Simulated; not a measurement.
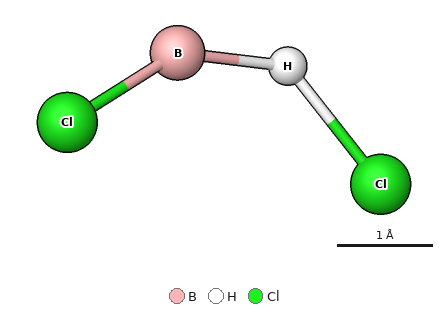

Fig. 1: The starting structure (ball-and-stick view, seen at a tilt).

# BHCl2: molecular dynamics (part 1 of 3)

System: BHCl2.
Method: RKS BHLYP/def2-SVPD.

It belongs to a series of runs on one base structure; here: dynamics from the highest image of the converged band.

Input
```yaml
crystal:
  periodic: [false, false, false]
  atoms:
    - { symbol: B, position_ang: [-0.516458, -1.0e-06, 0.3798] }
    - { symbol: H, position_ang: [0.723412, -3.0e-06, 0.916379] }
    - { symbol: Cl, position_ang: [2.183526, 3.0e-06, 0.266559] }
    - { symbol: Cl, position_ang: [-1.43448, 1.0e-06, -1.010738] }
basis:
  gaussian: { orbitals: def2-SVPD }
hamiltonian:
  xc: { name: BHLYP }
md:
  timestep: 0.5
  n_steps: 200
  ensemble: nve
  temperature: 300.0
  initial_velocities: maxwell_boltzmann
  seed: 8092
```

Hardware: 1 thread of Arm Neoverse V1, 24 GiB of memory available, shared host.

Launch command:
```bash
dft run input.yaml --threads 1 --pin off --max-ram 2048MiB --backend cpu --events-out ev --progress --plain --runs-dir out
```

What the program printed
```
Engine: dft, aarch64-unknown-linux-gnu
Functional definition: BHLYP
  parameter a = 0.5
  exchange = (1 - a)*b88_x + a*exact_x
  correlation = lyp_c
842 factors; integrals over basis functions are off by at most 3.8e-4 eV
mean field evaluation 1: about -25726.1858 eV, gradient 1.8e1 eV
mean field evaluation 2: about -25724.9481 eV, gradient 2.8e1 eV
mean field evaluation 4: about -25727.4818 eV, gradient 7.3e-1 eV
mean field evaluation 8: about -25727.5084 eV, gradient 1.7e-2 eV
mean field evaluation 16: about -25727.5084 eV, gradient 7.2e-5 eV
mean field -25727.50839113 eV, -945.4684946425 hartree, gradient 7.2e-5 eV, S^2 0.000000; 0 other end points of the search recorded, 0 dependent functions left out
the calculation of the forces begins
reference -25727.50854564 eV, -945.4685003206 hartree; 20, 20 occupied and 62, 62 virtual orbitals, 842 factors
md step     0: t =     0.00 fs  T =   300.0 K  F+E_penalty+E_count = -25727.50839113 eV  E_kin = 0.077556 eV  conserved = -25727.43083513 eV  (28 SCF iters)
these checks for a lower state are left out or cut short: starts, cluster_reference, orbital_swaps, neighbouring_geometries, increment
842 factors; integrals over basis functions are off by at most 3.6e-4 eV
mean field -25727.50823283 eV, -945.4684888251 hartree, gradient 8.0e-6 eV, S^2 0.000000; 0 other end points of the search recorded, 0 dependent functions left out
the calculation of the forces begins
reference -25727.50838724 eV, -945.4684944996 hartree; 20, 20 occupied and 62, 62 virtual orbitals, 842 factors
md step     1: t =     0.50 fs  T =   299.4 K  F+E_penalty+E_count = -25727.50823283 eV  E_kin = 0.077395 eV  conserved = -25727.43083775 eV  (33 SCF iters)
[... from here on the SCF iterations and repeated set-up lines of each step are left out, up to the last step ...]
md step     2: t =     1.00 fs  T =   296.9 K  F+E_penalty+E_count = -25727.50760199 eV  E_kin = 0.076763 eV  conserved = -25727.43083856 eV  (33 SCF iters)
md step     3: t =     1.50 fs  T =   292.7 K  F+E_penalty+E_count = -25727.50650125 eV  E_kin = 0.075664 eV  conserved = -25727.43083748 eV  (33 SCF iters)
md step     4: t =     2.00 fs  T =   286.7 K  F+E_penalty+E_count = -25727.50496440 eV  E_kin = 0.074130 eV  conserved = -25727.43083435 eV  (33 SCF iters)
md step     5: t =     2.50 fs  T =   279.4 K  F+E_penalty+E_count = -25727.50305824 eV  E_kin = 0.072229 eV  conserved = -25727.43082909 eV  (34 SCF iters)
md step     6: t =     3.00 fs  T =   271.0 K  F+E_penalty+E_count = -25727.50088370 eV  E_kin = 0.070062 eV  conserved = -25727.43082164 eV  (34 SCF iters)
md step     7: t =     3.50 fs  T =   262.1 K  F+E_penalty+E_count = -25727.49857596 eV  E_kin = 0.067764 eV  conserved = -25727.43081181 eV  (33 SCF iters)
md step     8: t =     4.00 fs  T =   253.4 K  F+E_penalty+E_count = -25727.49630450 eV  E_kin = 0.065504 eV  conserved = -25727.43080018 eV  (33 SCF iters)
md step     9: t =     4.50 fs  T =   245.6 K  F+E_penalty+E_count = -25727.49426936 eV  E_kin = 0.063483 eV  conserved = -25727.43078672 eV  (33 SCF iters)
md step    10: t =     5.00 fs  T =   239.5 K  F+E_penalty+E_count = -25727.49269798 eV  E_kin = 0.061926 eV  conserved = -25727.43077180 eV  (32 SCF iters)
md step    11: t =     5.50 fs  T =   236.3 K  F+E_penalty+E_count = -25727.49183880 eV  E_kin = 0.061083 eV  conserved = -25727.43075590 eV  (32 SCF iters)
md step    12: t =     6.00 fs  T =   236.8 K  F+E_penalty+E_count = -25727.49195329 eV  E_kin = 0.061214 eV  conserved = -25727.43073959 eV  (32 SCF iters)
md step    13: t =     6.50 fs  T =   242.1 K  F+E_penalty+E_count = -25727.49330661 eV  E_kin = 0.062583 eV  conserved = -25727.43072353 eV  (33 SCF iters)
md step    14: t =     7.00 fs  T =   253.2 K  F+E_penalty+E_count = -25727.49615784 eV  E_kin = 0.065449 eV  conserved = -25727.43070839 eV  (33 SCF iters)
md step    15: t =     7.50 fs  T =   271.0 K  F+E_penalty+E_count = -25727.50075080 eV  E_kin = 0.070056 eV  conserved = -25727.43069438 eV  (34 SCF iters)
md step    16: t =     8.00 fs  T =   296.4 K  F+E_penalty+E_count = -25727.50730870 eV  E_kin = 0.076627 eV  conserved = -25727.43068176 eV  (34 SCF iters)
md step    17: t =     8.50 fs  T =   330.2 K  F+E_penalty+E_count = -25727.51603225 eV  E_kin = 0.085362 eV  conserved = -25727.43067035 eV  (28 SCF iters)
md step    18: t =     9.00 fs  T =   373.1 K  F+E_penalty+E_count = -25727.52710416 eV  E_kin = 0.096445 eV  conserved = -25727.43065954 eV  (34 SCF iters)
md step    19: t =     9.50 fs  T =   425.7 K  F+E_penalty+E_count = -25727.54069988 eV  E_kin = 0.110051 eV  conserved = -25727.43064839 eV  (33 SCF iters)
md step    20: t =    10.00 fs  T =   488.8 K  F+E_penalty+E_count = -25727.55700392 eV  E_kin = 0.126368 eV  conserved = -25727.43063579 eV  (34 SCF iters)
md step    21: t =    10.50 fs  T =   563.2 K  F+E_penalty+E_count = -25727.57622935 eV  E_kin = 0.145609 eV  conserved = -25727.43062041 eV  (34 SCF iters)
md step    22: t =    11.00 fs  T =   650.0 K  F+E_penalty+E_count = -25727.59863834 eV  E_kin = 0.168037 eV  conserved = -25727.43060152 eV  (34 SCF iters)
md step    23: t =    11.50 fs  T =   750.3 K  F+E_penalty+E_count = -25727.62455762 eV  E_kin = 0.193979 eV  conserved = -25727.43057862 eV  (34 SCF iters)
md step    24: t =    12.00 fs  T =   865.8 K  F+E_penalty+E_count = -25727.65438741 eV  E_kin = 0.223835 eV  conserved = -25727.43055203 eV  (34 SCF iters)
md step    25: t =    12.50 fs  T =   998.3 K  F+E_penalty+E_count = -25727.68859846 eV  E_kin = 0.258075 eV  conserved = -25727.43052296 eV  (34 SCF iters)
md step    26: t =    13.00 fs  T =  1149.7 K  F+E_penalty+E_count = -25727.72771607 eV  E_kin = 0.297223 eV  conserved = -25727.43049353 eV  (34 SCF iters)
md step    27: t =    13.50 fs  T =  1322.2 K  F+E_penalty+E_count = -25727.77229039 eV  E_kin = 0.341824 eV  conserved = -25727.43046671 eV  (34 SCF iters)
md step    28: t =    14.00 fs  T =  1517.9 K  F+E_penalty+E_count = -25727.82285418 eV  E_kin = 0.392408 eV  conserved = -25727.43044622 eV  (34 SCF iters)
md step    29: t =    14.50 fs  T =  1738.5 K  F+E_penalty+E_count = -25727.87987044 eV  E_kin = 0.449434 eV  conserved = -25727.43043629 eV  (34 SCF iters)
md step    30: t =    15.00 fs  T =  1985.3 K  F+E_penalty+E_count = -25727.94367284 eV  E_kin = 0.513231 eV  conserved = -25727.43044181 eV  (34 SCF iters)
md step    31: t =    15.50 fs  T =  2258.7 K  F+E_penalty+E_count = -25728.01439904 eV  E_kin = 0.583931 eV  conserved = -25727.43046820 eV  (34 SCF iters)
md step    32: t =    16.00 fs  T =  2558.4 K  F+E_penalty+E_count = -25728.09191693 eV  E_kin = 0.661395 eV  conserved = -25727.43052171 eV  (34 SCF iters)
md step    33: t =    16.50 fs  T =  2882.3 K  F+E_penalty+E_count = -25728.17574323 eV  E_kin = 0.745134 eV  conserved = -25727.43060940 eV  (33 SCF iters)
md step    34: t =    17.00 fs  T =  3226.9 K  F+E_penalty+E_count = -25728.26495697 eV  E_kin = 0.834219 eV  conserved = -25727.43073759 eV  (29 SCF iters)
md step    35: t =    17.50 fs  T =  3586.6 K  F+E_penalty+E_count = -25728.35812423 eV  E_kin = 0.927214 eV  conserved = -25727.43091039 eV  (33 SCF iters)
md step    36: t =    18.00 fs  T =  3953.8 K  F+E_penalty+E_count = -25728.45326091 eV  E_kin = 1.022134 eV  conserved = -25727.43112670 eV  (33 SCF iters)
md step    37: t =    18.50 fs  T =  4318.8 K  F+E_penalty+E_count = -25728.54786952 eV  E_kin = 1.116492 eV  conserved = -25727.43137756 eV  (33 SCF iters)
md step    38: t =    19.00 fs  T =  4670.6 K  F+E_penalty+E_count = -25728.63907860 eV  E_kin = 1.207433 eV  conserved = -25727.43164581 eV  (33 SCF iters)
md step    39: t =    19.50 fs  T =  4997.6 K  F+E_penalty+E_count = -25728.72388677 eV  E_kin = 1.291978 eV  conserved = -25727.43190901 eV  (33 SCF iters)
md step    40: t =    20.00 fs  T =  5289.1 K  F+E_penalty+E_count = -25728.79947169 eV  E_kin = 1.367328 eV  conserved = -25727.43214349 eV  (33 SCF iters)
md step    41: t =    20.50 fs  T =  5536.0 K  F+E_penalty+E_count = -25728.86349995 eV  E_kin = 1.431171 eV  conserved = -25727.43232919 eV  (32 SCF iters)
md step    42: t =    21.00 fs  T =  5732.3 K  F+E_penalty+E_count = -25728.91437185 eV  E_kin = 1.481917 eV  conserved = -25727.43245447 eV  (33 SCF iters)
md step    43: t =    21.50 fs  T =  5875.1 K  F+E_penalty+E_count = -25728.95134984 eV  E_kin = 1.518834 eV  conserved = -25727.43251633 eV  (32 SCF iters)
md step    44: t =    22.00 fs  T =  5964.9 K  F+E_penalty+E_count = -25728.97456187 eV  E_kin = 1.542043 eV  conserved = -25727.43251885 eV  (33 SCF iters)
md step    45: t =    22.50 fs  T =  6005.1 K  F+E_penalty+E_count = -25728.98490247 eV  E_kin = 1.552430 eV  conserved = -25727.43247245 eV  (32 SCF iters)
md step    46: t =    23.00 fs  T =  6001.4 K  F+E_penalty+E_count = -25728.98386018 eV  E_kin = 1.551470 eV  conserved = -25727.43238987 eV  (33 SCF iters)
md step    47: t =    23.50 fs  T =  5961.0 K  F+E_penalty+E_count = -25728.97331535 eV  E_kin = 1.541031 eV  conserved = -25727.43228484 eV  (32 SCF iters)
md step    48: t =    24.00 fs  T =  5891.9 K  F+E_penalty+E_count = -25728.95533680 eV  E_kin = 1.523167 eV  conserved = -25727.43217009 eV  (33 SCF iters)
md step    49: t =    24.50 fs  T =  5802.0 K  F+E_penalty+E_count = -25728.93200000 eV  E_kin = 1.499944 eV  conserved = -25727.43205610 eV  (32 SCF iters)
md step    50: t =    25.00 fs  T =  5698.9 K  F+E_penalty+E_count = -25728.90523999 eV  E_kin = 1.473289 eV  conserved = -25727.43195135 eV  (32 SCF iters)
md step    51: t =    25.50 fs  T =  5589.0 K  F+E_penalty+E_count = -25728.87674061 eV  E_kin = 1.444879 eV  conserved = -25727.43186187 eV  (32 SCF iters)
md step    52: t =    26.00 fs  T =  5477.6 K  F+E_penalty+E_count = -25728.84785872 eV  E_kin = 1.416067 eV  conserved = -25727.43179124 eV  (26 SCF iters)
md step    53: t =    26.50 fs  T =  5368.4 K  F+E_penalty+E_count = -25728.81957893 eV  E_kin = 1.387837 eV  conserved = -25727.43174189 eV  (32 SCF iters)
md step    54: t =    27.00 fs  T =  5263.7 K  F+E_penalty+E_count = -25728.79249038 eV  E_kin = 1.360776 eV  conserved = -25727.43171476 eV  (32 SCF iters)
md step    55: t =    27.50 fs  T =  5164.3 K  F+E_penalty+E_count = -25728.76678636 eV  E_kin = 1.335077 eV  conserved = -25727.43170935 eV  (33 SCF iters)
md step    56: t =    28.00 fs  T =  5069.5 K  F+E_penalty+E_count = -25728.74229368 eV  E_kin = 1.310572 eV  conserved = -25727.43172215 eV  (32 SCF iters)
md step    57: t =    28.50 fs  T =  4977.6 K  F+E_penalty+E_count = -25728.71855405 eV  E_kin = 1.286810 eV  conserved = -25727.43174429 eV  (33 SCF iters)
md step    58: t =    29.00 fs  T =  4886.4 K  F+E_penalty+E_count = -25728.69499771 eV  E_kin = 1.263239 eV  conserved = -25727.43175883 eV  (32 SCF iters)
md step    59: t =    29.50 fs  T =  4794.7 K  F+E_penalty+E_count = -25728.67126125 eV  E_kin = 1.239526 eV  conserved = -25727.43173556 eV  (32 SCF iters)
md step    60: t =    30.00 fs  T =  4704.0 K  F+E_penalty+E_count = -25728.64771348 eV  E_kin = 1.216084 eV  conserved = -25727.43162934 eV  (32 SCF iters)
md step    61: t =    30.50 fs  T =  4621.8 K  F+E_penalty+E_count = -25728.62620419 eV  E_kin = 1.194818 eV  conserved = -25727.43138569 eV  (32 SCF iters)
md step    62: t =    31.00 fs  T =  4564.3 K  F+E_penalty+E_count = -25728.61092564 eV  E_kin = 1.179966 eV  conserved = -25727.43096007 eV  (32 SCF iters)
md step    63: t =    31.50 fs  T =  4559.4 K  F+E_penalty+E_count = -25728.60904317 eV  E_kin = 1.178685 eV  conserved = -25727.43035804 eV  (31 SCF iters)
md step    64: t =    32.00 fs  T =  4644.8 K  F+E_penalty+E_count = -25728.63046367 eV  E_kin = 1.200780 eV  conserved = -25727.42968356 eV  (33 SCF iters)
md step    65: t =    32.50 fs  T =  4861.9 K  F+E_penalty+E_count = -25728.68605840 eV  E_kin = 1.256906 eV  conserved = -25727.42915282 eV  (32 SCF iters)
md step    66: t =    33.00 fs  T =  5242.1 K  F+E_penalty+E_count = -25728.78422761 eV  E_kin = 1.355199 eV  conserved = -25727.42902886 eV  (32 SCF iters)
md step    67: t =    33.50 fs  T =  5792.3 K  F+E_penalty+E_count = -25728.92690682 eV  E_kin = 1.497429 eV  conserved = -25727.42947786 eV  (32 SCF iters)
md step    68: t =    34.00 fs  T =  6485.8 K  F+E_penalty+E_count = -25729.10716601 eV  E_kin = 1.676721 eV  conserved = -25727.43044541 eV  (32 SCF iters)
md step    69: t =    34.50 fs  T =  7266.3 K  F+E_penalty+E_count = -25729.31015372 eV  E_kin = 1.878485 eV  conserved = -25727.43166895 eV  (26 SCF iters)
md step    70: t =    35.00 fs  T =  8062.5 K  F+E_penalty+E_count = -25729.51714634 eV  E_kin = 2.084326 eV  conserved = -25727.43282056 eV  (31 SCF iters)
md step    71: t =    35.50 fs  T =  8807.4 K  F+E_penalty+E_count = -25729.71055494 eV  E_kin = 2.276888 eV  conserved = -25727.43366648 eV  (31 SCF iters)
md step    72: t =    36.00 fs  T =  9451.5 K  F+E_penalty+E_count = -25729.87753312 eV  E_kin = 2.443400 eV  conserved = -25727.43413316 eV  (31 SCF iters)
md step    73: t =    36.50 fs  T =  9967.9 K  F+E_penalty+E_count = -25730.01117786 eV  E_kin = 2.576904 eV  conserved = -25727.43427391 eV  (31 SCF iters)
md step    74: t =    37.00 fs  T = 10349.6 K  F+E_penalty+E_count = -25730.10976918 eV  E_kin = 2.675570 eV  conserved = -25727.43419878 eV  (32 SCF iters)
md step    75: t =    37.50 fs  T = 10603.0 K  F+E_penalty+E_count = -25730.17509220 eV  E_kin = 2.741075 eV  conserved = -25727.43401671 eV  (31 SCF iters)
md step    76: t =    38.00 fs  T = 10741.6 K  F+E_penalty+E_count = -25730.21072877 eV  E_kin = 2.776920 eV  conserved = -25727.43380828 eV  (31 SCF iters)
md step    77: t =    38.50 fs  T = 10781.1 K  F+E_penalty+E_count = -25730.22076340 eV  E_kin = 2.787143 eV  conserved = -25727.43362067 eV  (31 SCF iters)
md step    78: t =    39.00 fs  T = 10736.2 K  F+E_penalty+E_count = -25730.20899615 eV  E_kin = 2.775521 eV  conserved = -25727.43347558 eV  (30 SCF iters)
md step    79: t =    39.50 fs  T = 10618.9 K  F+E_penalty+E_count = -25730.17856513 eV  E_kin = 2.745187 eV  conserved = -25727.43337776 eV  (30 SCF iters)
md step    80: t =    40.00 fs  T = 10438.3 K  F+E_penalty+E_count = -25730.13184214 eV  E_kin = 2.698520 eV  conserved = -25727.43332245 eV  (30 SCF iters)
md step    81: t =    40.50 fs  T = 10201.1 K  F+E_penalty+E_count = -25730.07048553 eV  E_kin = 2.637185 eV  conserved = -25727.43330079 eV  (31 SCF iters)
md step    82: t =    41.00 fs  T =  9911.3 K  F+E_penalty+E_count = -25729.99557033 eV  E_kin = 2.562268 eV  conserved = -25727.43330260 eV  (31 SCF iters)
md step    83: t =    41.50 fs  T =  9571.5 K  F+E_penalty+E_count = -25729.90774966 eV  E_kin = 2.474432 eV  conserved = -25727.43331755 eV  (31 SCF iters)
md step    84: t =    42.00 fs  T =  9183.4 K  F+E_penalty+E_count = -25729.80743295 eV  E_kin = 2.374100 eV  conserved = -25727.43333256 eV  (31 SCF iters)
md step    85: t =    42.50 fs  T =  8748.6 K  F+E_penalty+E_count = -25729.69501351 eV  E_kin = 2.261686 eV  conserved = -25727.43332714 eV  (32 SCF iters)
md step    86: t =    43.00 fs  T =  8269.9 K  F+E_penalty+E_count = -25729.57121213 eV  E_kin = 2.137944 eV  conserved = -25727.43326777 eV  (26 SCF iters)
md step    87: t =    43.50 fs  T =  7753.8 K  F+E_penalty+E_count = -25729.43760743 eV  E_kin = 2.004501 eV  conserved = -25727.43310617 eV  (31 SCF iters)
md step    88: t =    44.00 fs  T =  7212.5 K  F+E_penalty+E_count = -25729.29736900 eV  E_kin = 1.864582 eV  conserved = -25727.43278694 eV  (31 SCF iters)
md step    89: t =    44.50 fs  T =  6668.0 K  F+E_penalty+E_count = -25729.15607995 eV  E_kin = 1.723814 eV  conserved = -25727.43226584 eV  (32 SCF iters)
md step    90: t =    45.00 fs  T =  6153.7 K  F+E_penalty+E_count = -25729.02238040 eV  E_kin = 1.590846 eV  conserved = -25727.43153451 eV  (31 SCF iters)
md step    91: t =    45.50 fs  T =  5715.0 K  F+E_penalty+E_count = -25728.90807522 eV  E_kin = 1.477435 eV  conserved = -25727.43064071 eV  (31 SCF iters)
md step    92: t =    46.00 fs  T =  5406.5 K  F+E_penalty+E_count = -25728.82739665 eV  E_kin = 1.397701 eV  conserved = -25727.42969550 eV  (30 SCF iters)
md step    93: t =    46.50 fs  T =  5285.6 K  F+E_penalty+E_count = -25728.79528954 eV  E_kin = 1.366425 eV  conserved = -25727.42886445 eV  (30 SCF iters)
md step    94: t =    47.00 fs  T =  5401.9 K  F+E_penalty+E_count = -25728.82484512 eV  E_kin = 1.396507 eV  conserved = -25727.42833801 eV  (30 SCF iters)
md step    95: t =    47.50 fs  T =  5787.0 K  F+E_penalty+E_count = -25728.92433241 eV  E_kin = 1.496051 eV  conserved = -25727.42828160 eV  (30 SCF iters)
md step    96: t =    48.00 fs  T =  6443.7 K  F+E_penalty+E_count = -25729.09459593 eV  E_kin = 1.665817 eV  conserved = -25727.42877942 eV  (30 SCF iters)
md step    97: t =    48.50 fs  T =  7341.5 K  F+E_penalty+E_count = -25729.32770791 eV  E_kin = 1.897914 eV  conserved = -25727.42979414 eV  (30 SCF iters)
md step    98: t =    49.00 fs  T =  8418.5 K  F+E_penalty+E_count = -25729.60751088 eV  E_kin = 2.176344 eV  conserved = -25727.43116668 eV  (30 SCF iters)
md step    99: t =    49.50 fs  T =  9590.8 K  F+E_penalty+E_count = -25729.91207142 eV  E_kin = 2.479412 eV  conserved = -25727.43265900 eV  (30 SCF iters)
md step   100: t =    50.00 fs  T = 10766.5 K  F+E_penalty+E_count = -25730.21738301 eV  E_kin = 2.783358 eV  conserved = -25727.43402457 eV  (30 SCF iters)
md step   101: t =    50.50 fs  T = 11860.5 K  F+E_penalty+E_count = -25730.50123782 eV  E_kin = 3.066165 eV  conserved = -25727.43507295 eV  (30 SCF iters)
md step   102: t =    51.00 fs  T = 12805.7 K  F+E_penalty+E_count = -25730.74623338 eV  E_kin = 3.310521 eV  conserved = -25727.43571253 eV  (30 SCF iters)
md step   103: t =    51.50 fs  T = 13559.2 K  F+E_penalty+E_count = -25730.94127874 eV  E_kin = 3.505327 eV  conserved = -25727.43595164 eV  (30 SCF iters)
md step   104: t =    52.00 fs  T = 14102.2 K  F+E_penalty+E_count = -25731.08157060 eV  E_kin = 3.645704 eV  conserved = -25727.43586654 eV  (25 SCF iters)
md step   105: t =    52.50 fs  T = 14435.8 K  F+E_penalty+E_count = -25731.16750538 eV  E_kin = 3.731948 eV  conserved = -25727.43555740 eV  (30 SCF iters)
md step   106: t =    53.00 fs  T = 14575.5 K  F+E_penalty+E_count = -25731.20317923 eV  E_kin = 3.768067 eV  conserved = -25727.43511210 eV  (30 SCF iters)
md step   107: t =    53.50 fs  T = 14545.8 K  F+E_penalty+E_count = -25731.19498704 eV  E_kin = 3.760390 eV  conserved = -25727.43459706 eV  (30 SCF iters)
md step   108: t =    54.00 fs  T = 14375.9 K  F+E_penalty+E_count = -25731.15051672 eV  E_kin = 3.716456 eV  conserved = -25727.43406038 eV  (30 SCF iters)
md step   109: t =    54.50 fs  T = 14096.4 K  F+E_penalty+E_count = -25731.07773277 eV  E_kin = 3.644196 eV  conserved = -25727.43353689 eV  (30 SCF iters)
```

The BHLYP/def2-SVPD dynamics run behind this (4 atoms in its input) took 8.4 min of wall time on one thread of Arm Neoverse V1. The machine was shared with other jobs. The program was a development build.
